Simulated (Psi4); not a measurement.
# MgCl2 (SMILES [Cl][Mg][Cl]): levels of theory compared

Aim: a comparison of 4 runs (HF/STO-3G, HF/3-21G, B3LYP/6-31G*, MP3/cc-pVTZ) of MgCl2. 

The calculation is run with Psi4 1.11.

### Step 1. The structure to begin with

MgCl2 has 3 atoms, charge 0, and is taken as a singlet. SMILES: `[Cl][Mg][Cl]`. One bond was lengthened or shortened from a relaxed shape.

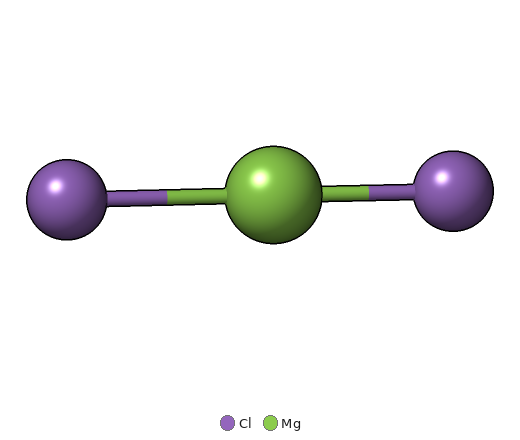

The structure, seen from a chosen angle (chlorine purple, magnesium green).

### Step 2. Energy and gradient at HF/STO-3G (run 1)

calc.dat reads:

```
memory 1600 MB

molecule mol {
  0 1
  Cl     1.00900226     4.44565441     1.02069021
  Mg     0.12215379     0.54525969     0.12514900
  Cl    -0.88836025    -3.94272459    -0.90253320
  units au
  symmetry c1
  no_reorient
  no_com
}

set puream true
set e_convergence 1e-09
set d_convergence 1e-08
set scf_type pk

e = gradient("scf/STO-3G")
```

Run with:

```
$ psi4 -i calc.dat -o calc.out -n 1
```

calc.out:

```text
[...]
  Running in c1 symmetry.
[...]
  Nuclear repulsion =  125.839964456906387
[...]
  Multiplicity = 1
[...]
  Nalpha       = 23
  Nbeta        = 23
[...]
    Number of basis functions: 27
[...]
   @RHF iter   1: -1106.37453720700842   -1.53122e+00   9.84291e-03 DIIS/ADIIS
[...]
   @RHF iter   9: -1106.46291809641912   -2.04636e-12   2.49467e-09 DIIS
[...]
    Orbital Energies [Eh]
    ---------------------
    Doubly Occupied:
       1A   -103.557238     2A   -103.484268     3A    -48.743719
       4A    -10.258725     5A    -10.190850     6A     -7.701314
       7A     -7.697993     8A     -7.697993     9A     -7.633230
      10A     -7.630456    11A     -7.630456    12A     -3.832896
      13A     -2.271353    14A     -2.271353    15A     -2.270896
      16A     -0.945008    17A     -0.884163    18A     -0.402166
      19A     -0.360931    20A     -0.360931    21A     -0.330802
      22A     -0.307424    23A     -0.307424
[...]
  @RHF Final Energy: -1106.46291809641912
   => Energetics <=
    Nuclear Repulsion Energy =            125.8399644569063867
    One-Electron Energy =               -1791.0625876427568528
    Two-Electron Energy =                 558.7597050894312360
    Total Energy =                      -1106.4629180964191164
[...]
 Multipole Moments:
 ------------------------------------------------------------------------------------
     Multipole            Electronic (a.u.)      Nuclear  (a.u.)        Total (a.u.)
 ------------------------------------------------------------------------------------
 L = 1.  Multiply by 2.5417464519 to convert [e a0] to [Debye]
 Dipole X            :         -3.4013287            3.5167596            0.1154310
 Dipole Y            :        -14.5541669           15.0929232            0.5387563
 Dipole Z            :         -3.3887284            3.5104572            0.1217288
 Magnitude           :                                                    0.5642699
[...]
  -Total Gradient:
     Atom            X                  Y                   Z
    ------   -----------------  -----------------  -----------------
       1        0.006897139975     0.030254050805     0.006951474937
       2        0.011967369749     0.053598749803     0.012245179614
       3       -0.018864509727    -0.083852800618    -0.019196654559
[...]
```

Wall time 2 s (1 thread of AMD EPYC 7B13 (Zen 3), shared host); peak memory 0.18 GiB.

### Step 3. Energy and forces at HF/3-21G (run 2)

job.in reads:

```
memory 1600 mb

molecule {
  0 1
  Cl     1.00900226     4.44565441     1.02069021
  Mg     0.12215379     0.54525969     0.12514900
  Cl    -0.88836025    -3.94272459    -0.90253320
  units bohr
  symmetry c1
  no_reorient
  no_com
}

set basis 3-21G
set puream true
set e_convergence 1e-09
set d_convergence 1e-08
set scf_type pk

energy_value, wavefunction = gradient('scf', return_wfn=True)
oeprop(wavefunction, 'DIPOLE', 'QUADRUPOLE', 'LOWDIN_CHARGES', title='SCF')
```

Run with:

```
$ psi4 -n 1 job.in job.out
```

job.out:

```text
[...]
  Running in c1 symmetry.
[...]
  Nuclear repulsion =  125.839964456906387
[...]
  Multiplicity = 1
[...]
  Nalpha       = 23
  Nbeta        = 23
[...]
    Number of basis functions: 39
[...]
   @RHF iter   1: -1113.16989325110899   -6.68585e-01   7.24128e-03 DIIS/ADIIS
[...]
   @RHF iter  10: -1113.23144128606600   -6.36646e-12   4.32723e-09 DIIS
[...]
    Orbital Energies [Eh]
    ---------------------
    Doubly Occupied:
       1A   -104.089928     2A   -104.065894     3A    -48.802595
       4A    -10.482825     5A    -10.454219     6A     -7.945661
       7A     -7.942916     8A     -7.942916     9A     -7.916960
      10A     -7.915024    11A     -7.915024    12A     -3.867890
      13A     -2.379837    14A     -2.379837    15A     -2.379645
      16A     -1.071409    17A     -1.024983    18A     -0.505957
      19A     -0.466451    20A     -0.466451    21A     -0.454657
      22A     -0.429077    23A     -0.429077
[...]
  @RHF Final Energy: -1113.23144128606600
   => Energetics <=
    Nuclear Repulsion Energy =            125.8399644569063867
    One-Electron Energy =               -1795.4843465892377026
    Two-Electron Energy =                 556.4129408462653146
    Total Energy =                      -1113.2314412860660013
[...]
  -Total Gradient:
     Atom            X                  Y                   Z
    ------   -----------------  -----------------  -----------------
       1       -0.004720874133    -0.020846217693    -0.004781045534
       2        0.013007374015     0.057722345528     0.013220526519
       3       -0.008286499880    -0.036876127828    -0.008439480978
[...]
 Multipole Moments:
 ------------------------------------------------------------------------------------
     Multipole            Electronic (a.u.)      Nuclear  (a.u.)        Total (a.u.)
 ------------------------------------------------------------------------------------
 L = 1.  Multiply by 2.5417464519 to convert [e a0] to [Debye]
 Dipole X            :         -3.4205929            3.5167596            0.0961667
 Dipole Y            :        -14.6409207           15.0929232            0.4520025
 Dipole Z            :         -3.4085187            3.5104572            0.1019385
 Magnitude           :                                                    0.4732291
 L = 2.  Multiply by 1.3450342976 to convert [e a0^2] to [Debye ang]
 Quadrupole XX       :        -56.9919678           30.9026400          -26.0893278
 Quadrupole XY       :       -141.1851025          136.5992640           -4.5858385
[...]
```

It took 2 s on 1 thread of AMD EPYC 7B13 (Zen 3), shared host; peak memory 0.18 GiB.

### Step 4. Energy and forces at B3LYP/6-31G(d) (Cartesian functions) (run 3)

job.in reads:

```
memory 1.6 GB

molecule {
  Cl     0.533941     2.352539     0.540126
  Mg     0.064641     0.288539     0.066226
  Cl    -0.470100    -2.086400    -0.477600
  symmetry c1
  no_reorient
  no_com
}

set {
  basis 6-31G*
  reference rks
  puream false
  e_convergence 1e-09
  d_convergence 1e-08
  scf_type pk
  dft_radial_points 99
  dft_spherical_points 590
}

gradient('b3lyp')
```

Run with:

```
$ psi4 -n 1 job.in job.out
```

job.out:

```text
[...]
  Running in c1 symmetry.
[...]
  Nuclear repulsion =  125.839964478318478
[...]
  Multiplicity = 1
[...]
  Nalpha       = 23
  Nbeta        = 23
[...]
    Number of basis functions: 57
[...]
   @RKS iter   1: -1120.50510501591771   -3.54510e-01   7.19881e-03 ADIIS/DIIS
[...]
   @RKS iter  10: -1120.61622239107874   -2.50111e-12   3.72944e-09 DIIS
[...]
    Orbital Energies [Eh]
    ---------------------
    Doubly Occupied:
       1A   -101.530531     2A   -101.508936     3A    -46.922355
       4A     -9.448389     5A     -9.423171     6A     -7.207941
       7A     -7.204581     8A     -7.204581     9A     -7.183629
      10A     -7.179376    11A     -7.179376    12A     -3.202905
      13A     -1.948882    14A     -1.948882    15A     -1.943851
      16A     -0.800387    17A     -0.762196    18A     -0.377050
      19A     -0.331846    20A     -0.329510    21A     -0.329510
      22A     -0.294912    23A     -0.294912
[...]
  @RKS Final Energy: -1120.61622239107874
   => Energetics <=
    Nuclear Repulsion Energy =            125.8399644783184783
    One-Electron Energy =               -1801.9327646511253533
    Two-Electron Energy =                 614.3295260125056529
    DFT Exchange-Correlation Energy =     -58.8529482307775424
    Empirical Dispersion Energy =           0.0000000000000000
    VV10 Nonlocal Energy =                  0.0000000000000000
    Total Energy =                      -1120.6162223910787361
[...]
 Multipole Moments:
 ------------------------------------------------------------------------------------
     Multipole            Electronic (a.u.)      Nuclear  (a.u.)        Total (a.u.)
 ------------------------------------------------------------------------------------
 L = 1.  Multiply by 2.5417464519 to convert [e a0] to [Debye]
 Dipole X            :         -3.4083614            3.5167595            0.1083981
 Dipole Y            :        -14.5924950           15.0929232            0.5004282
 Dipole Z            :         -3.3970597            3.5104573            0.1133976
 Magnitude           :                                                    0.5244402
[...]
  -Total Gradient:
     Atom            X                  Y                   Z
    ------   -----------------  -----------------  -----------------
       1       -0.000968443879    -0.004334612018    -0.000990460388
       2        0.009861541690     0.043896854698     0.010045521965
       3       -0.008892884101    -0.039561948213    -0.009054953038
[...]
```

It took 6.9 s on 1 thread of AMD EPYC 7B13 (Zen 3), shared host; peak memory 0.42 GiB.

### Step 5. The energy at MP3/cc-pVTZ (run 4)

cl2mg.xyz reads:

```xyz
3
Cl2Mg
Cl     0.533941     2.352539     0.540126
Mg     0.064641     0.288539     0.066226
Cl    -0.470100    -2.086400    -0.477600
```

cl2mg_ase.py reads:

```python
import numpy as np
from ase.calculators.psi4 import Psi4
from ase.io import read

a = read('cl2mg.xyz')
calc = Psi4(atoms=a, method='mp3', basis='cc-pVTZ', memory='1600MB', num_threads=1, charge=0, multiplicity=1, label='calc')
calc.psi4.set_options({'puream': True, 'e_convergence': 1e-09, 'd_convergence': 1e-08, 'scf_type': 'pk', 'num_frozen_docc': 11, 'mp_type': 'conv'})
a.calc = calc

print(f'energy: {a.get_potential_energy():.6f} eV')
```

Run with:

```
$ python cl2mg_ase.py
```

calc.dat:

```text
[...]
  Running in c1 symmetry.
[...]
  Nuclear repulsion =  125.839964478318478
[...]
  Multiplicity = 1
[...]
  Nalpha       = 23
  Nbeta        = 23
[...]
    Number of basis functions: 102
[...]
   @RHF iter   1: -1118.74837844661783   -7.75576e-01   3.11588e-03 ADIIS/DIIS
[...]
   @RHF iter  10: -1118.80828162906664   -5.38876e-11   9.59534e-09 DIIS
[...]
    Orbital Energies [Eh]
    ---------------------
    Doubly Occupied:
       1A   -104.813864     2A   -104.787820     3A    -49.130937
       4A    -10.540078     5A    -10.511536     6A     -8.006339
       7A     -8.005699     8A     -8.005699     9A     -7.977711
      10A     -7.977206    11A     -7.977206    12A     -3.864675
      13A     -2.386451    14A     -2.386451    15A     -2.383277
      16A     -1.060975    17A     -1.018343    18A     -0.506911
      19A     -0.462530    20A     -0.462530    21A     -0.453513
      22A     -0.425596    23A     -0.425596
[...]
  @RHF Final Energy: -1118.80828162906664
   => Energetics <=
    Nuclear Repulsion Energy =            125.8399644783184783
    One-Electron Energy =               -1802.1546127286130741
    Two-Electron Energy =                 557.5063666212280395
    Total Energy =                      -1118.8082816290666415
[...]
 Multipole Moments:
 ------------------------------------------------------------------------------------
     Multipole            Electronic (a.u.)      Nuclear  (a.u.)        Total (a.u.)
 ------------------------------------------------------------------------------------
 L = 1.  Multiply by 2.5417464519 to convert [e a0] to [Debye]
 Dipole X            :          0.1055264            0.0156428            0.1211692
 Dipole Y            :          0.4851002            0.0743257            0.5594259
 Dipole Z            :          0.1100493            0.0167148            0.1267642
 Magnitude           :                                                    0.5862665
[...]
	SCS-MP2 Total Energy (a.u.)        : -1119.22731918268414
	SOS-MP2 Total Energy (a.u.)        : -1119.22341910756040
[...]
	SOS-PI-MP2 Total Energy (a.u.)     : -1119.25535275975221
[...]
	MP2 Total Energy (a.u.)            : -1119.23511933293162
[...]
	SCS-MP3 Total Energy (a.u.)        : -1119.23603054911314
[...]
	MP3 Total Energy (a.u.)            : -1119.26996479864738
[...]
```

Standard output:

```text
energy: -30456.887078 eV
```

Run time: 43 s. Hardware: 1 thread of AMD EPYC 7B13 (Zen 3), shared host; peak memory 0.86 GiB.

### Step 6. Overview of the runs

| run | level | Cartesian functions | integration grid | energy (Eh) | dipole moment (D) | HOMO energy (eV) | LUMO energy (eV) | wall time |
| --- | --- | --- | --- | --- | --- | --- | --- | --- |
| 1 | HF/STO-3G | no | – | -1106.462918 | 1.43 | -8.37 | 5.56 | 2 s |
| 2 | HF/3-21G | no | – | -1113.231441 | 1.20 | -11.68 | -0.22 | 2 s |
| 3 | B3LYP/6-31G* (Cartesian functions) | yes | 99 radial × 590 angular | -1120.616222 | 1.33 | -8.02 | -2.67 | 6.9 s |
| 4 | MP3/cc-pVTZ | no | – | -1119.269965 | – | -11.58 | 0.07 | 43 s |

### Step 7. Summary of results

| quantity | value |
| --- | --- |
| run 4: total energy | -1119.26996 Eh |
| run 4: HOMO energy (Hartree–Fock orbitals) | -11.58 eV |
| run 4: LUMO energy (Hartree–Fock orbitals) | 0.07 eV |
| run 4: HOMO–LUMO gap (Hartree–Fock orbitals) | 11.65 eV |
| run 4: correlation energy (11 core orbitals frozen) | -461.7 mEh |

In words: Over runs 1, 2, 3 the dipole moment (its size) runs from 1.20 D (HF/3-21G) to 1.43 D (HF/STO-3G). Over runs 1, 2, 3 the HOMO–LUMO gap runs from 5.36 eV (B3LYP/6-31G*) to 13.93 eV (HF/STO-3G). The two ends differ in method and basis. In run 1 the basis is minimal, so the values are rough. All runs together took 54 s, the longest 43 s.
